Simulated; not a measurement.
# SnGeH: single-point calculation (part 1 of 2)

The run: single-point calculation of SnGeH (slab, 3 atoms in the cell). Method and program: DFT PBE+D3(BJ), scalar-relativistic, plane waves, PAW, PAW set soft_1, spin-polarised.

Figures and captions count atoms from 1; the log counts them from 0 in places.

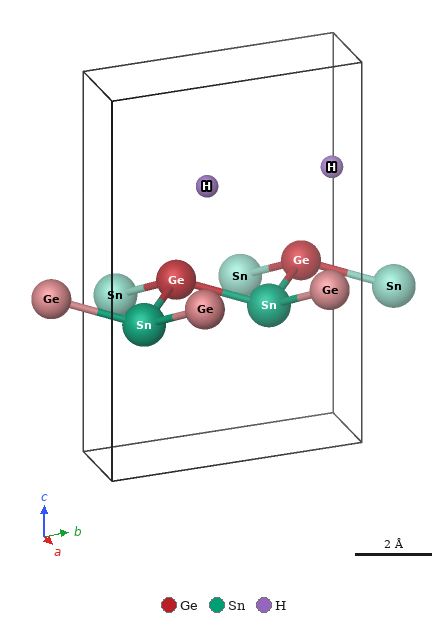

Fig. 1: The input geometry (ball-and-stick view of the 1 × 2 repeat of the cell, with the vacuum cut short, seen slightly off an axis; neighbours outside the cell are drawn fainter). An atom can appear more than once, as a periodic image.

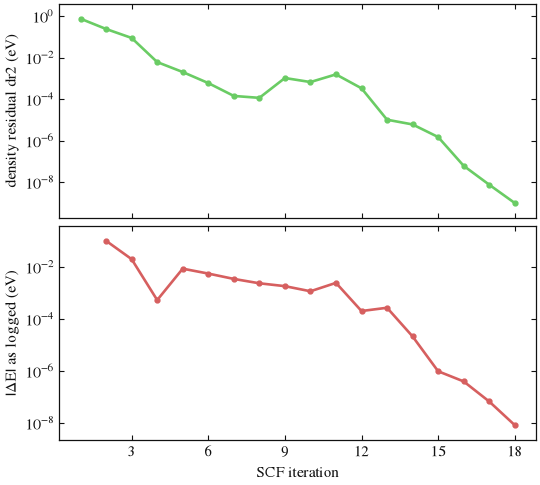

Fig. 2: Convergence of the self-consistent field: density residual dr2 and size of the energy change against the SCF iteration. The residual falls unevenly and jumps up by a factor of two or more 2 times on the way down.

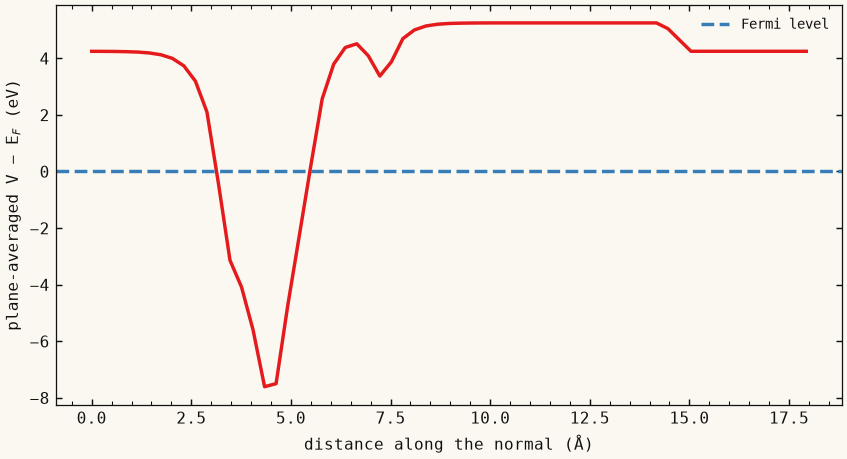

Fig. 3: Plane average of the electrostatic potential energy of an electron across the cell, from the Fermi level. The vacuum level lies 5.25 eV above the Fermi level on the upper side and 4.25 eV on the lower.

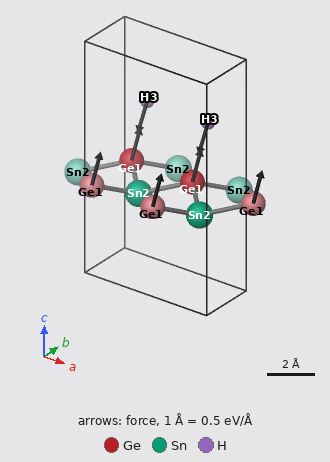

Fig. 4: Forces on the atoms as black arrows (ball-and-stick view of the 2 × 1 repeat of the cell, with the vacuum cut short, seen slightly off an axis; neighbours outside the cell are drawn fainter; atoms are numbered from 1 in the order of the input); the smallest are left out. The largest act on Ge1 (0.75 eV/Å); H3 (0.73 eV/Å). The geometry is not a stationary point of this energy.

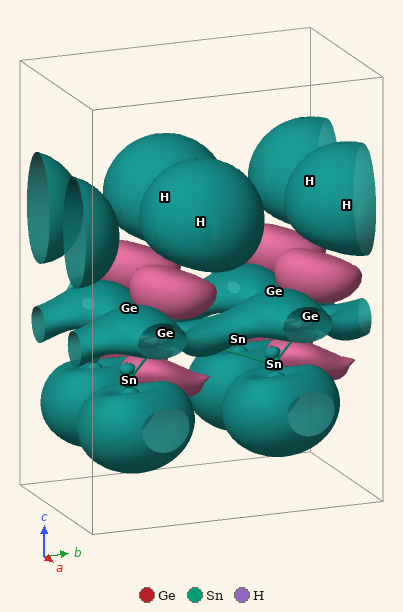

Fig. 5: Isosurfaces of the magnetisation density (up minus down) at +0.008 (teal) and −0.008 e/Å³ (pink), seen slightly off an axis. Sticks mark near contacts. The spin density sits on H: +0.6 μB in one cell of 3 atoms: a single local moment. The cell of the calculation (3 atoms) carries 1.0 μB net. The fields are those of the smooth PAW valence density.

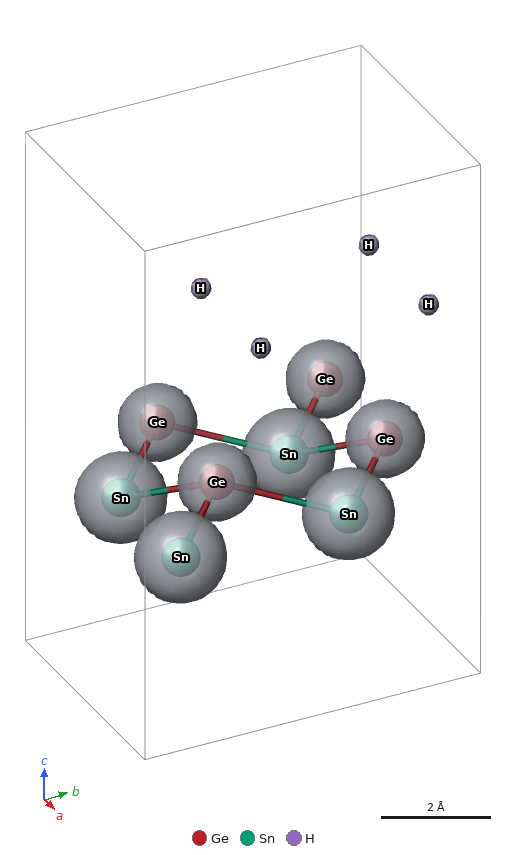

Fig. 6: Isosurface of the valence electron density at 1 e/Å³ (grey), seen slightly off an axis. Sticks mark near contacts. At this value the density breaks into separate islands; it holds about 65 % of the electrons treated as valence (semicore included). It is pinched off along the Sn–Ge (2.62 Å) and Ge–H (2.64 Å) contacts. On the grid the lowest density along these lines, outside the cores, is 0.43 e/Å³ (Sn–Ge, 2.62 Å) and 0.13 e/Å³ (Ge–H, 2.64 Å).

These pictures come from the run below.

Input:
```yaml
crystal:
  lattice:
    - [4.33840657, 0.0, 0.0]
    - [-2.169203285, 3.7571703016, 0.0]
    - [0.0, 0.0, 18.077093688]
  atoms:
    - { symbol: Ge, position: [0.3333333333, 0.6666666667, 0.2642622631] }
    - { symbol: Sn, position: [0.6666666667, 0.3333333333, 0.2212745073] }
    - { symbol: H, position: [0.4444444444, 0.8888888889, 0.4025588302], spin: 1.0 }
basis:
  ecutwfc: 420
kpoints:
  mp_grid: { grid: [6, 6, 1] }
hamiltonian:
  xc: pbe
  pseudopotentials: { kind: paw, paw: { folder: soft_1 } }
  dispersion: d3bj
scf:
  occupations: { method: gaussian, width: 0.05 }
output:
  forces: true
  eigenvalues: true
  populations: true
  write_density: true
  write_potential: true
  elf: true
  volumetric_format: npy
magnetization:
  spin_polarized: true
efield:
  axis: 3
  dipole_correction: true
  ramp_width: 0.04
```

Launched with:
```bash
dft run input.yaml --threads 1 --pin off --max-ram 3072MiB --backend cpu --events-out ev --progress --plain --runs-dir out
```

Output:
```
Engine: dft, aarch64-unknown-linux-gnu
Pseudopotentials: kind: paw
Pseudopotential: Ge, paw, valence charge 14, recommended cutoff 420 eV (normal), [file]
Pseudopotential: Sn, paw, valence charge 14, recommended cutoff 420 eV (normal), [file]
Pseudopotential: H, paw, valence charge 1, recommended cutoff 420 eV (normal), [file]
Functional definition: PBE
  parameter kappa = 0.804
  parameter beta = 0.06672455060314922
  exchange = pbe_x(kappa = kappa, mu = beta*pi^2/3)
  correlation = pbe_c(beta = beta)
Crystal: 3 atoms, lattice volume = 294.659 Å³
Basis set: ecut = 420 eV, 5779 PW (Γ), exchange–correlation on 60×60×250 points (8 copies of the dense FFT grid, shifted against one another)
Bands: 19, of which v1, the nominal top of the filled ones, is band 15 counted from 1 (14 counted from 0)
Symmetry: 2 space group operations
k-points: 13 of 36 (time reversal used)
Non-local potential: Ge, projectors of the file, l = 0: 2, l = 1: 2, l = 2: 3, l = 3: 1
Non-local potential: Sn, projectors of the file, l = 0: 2, l = 1: 2, l = 2: 2, l = 3: 1
Non-local potential: H, projectors of the file, l = 0: 2, l = 1: 1
PAW form: soft (Blöchl's): semilocal exchange-correlation on the pseudo side does not see the compensation charge
PAW one-centre angular grid: Ge, 590 points (default); XC on 64 Gauss nodes
PAW one-centre angular grid: Sn, 590 points (default); XC on 64 Gauss nodes
PAW one-centre angular grid: H, 110 points (default); XC on 64 Gauss nodes
Starting moments: Σ|m| = 1 μB on 1 of 3 sites
Initial wavefunctions: pseudopotential atomic-orbital guess
Functional: x = pbe(κ = 0.804, μ = 0.2195149727645171), c = pbe(β = 0.06672455060314922)
iter 1 solved again at ethr=2.50e-3 eV; its pass at ethr=3.10e-3 eV (dr2=7.26e-1 eV) is discarded
```

Time and hardware: the PBE+D3(BJ) single point behind this (3 atoms in its input) took 35 s of wall time on one thread of Arm Neoverse V2, with a peak memory of 0.49 GiB. The host was shared with other jobs. The program was a development build.
